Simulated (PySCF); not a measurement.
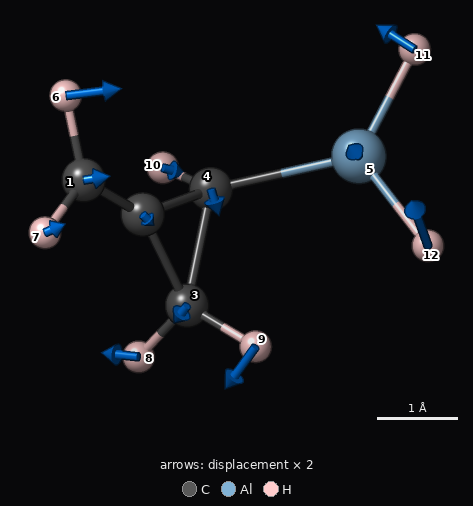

A relaxation of C₄H₇Al. The starting structure is drawn; blue arrows show the displacements, magnified 2 times. The two geometries are superimposed by the best rigid fit.

Style: ball-and-stick. Shown at a tilt.

The start comes from GFN2-xTB. Its atoms were then displaced at random by about 0.01 Å.

Level of theory: PBE0-D3(BJ)/def2-SVP geometry optimisation, gas phase (PySCF). 

Question: Describe the change and its energy.

Answer: The largest move after the best rigid fit is that of an H atom, 0.56 Å. Largest moves by element: H 0.56 Å, C 0.19 Å, Al 0.16 Å. Some distances before and after: Al–H 1.533 → 1.591 Å, C–C 1.278 → 1.327 Å, C–H 1.051 → 1.096 Å, C–C 1.576 → 1.543 Å. Among the angles between lasting bonds that change: C–C–Al 108.8° → 118.8°, Al–C–H 129.0° → 121.4°, C–C–Al 116.5° → 109.4°. Over 10 geometry steps the energy falls by 0.303 eV. Cost: 43 s on 1 thread of Arm Neoverse V1, on a shared host.
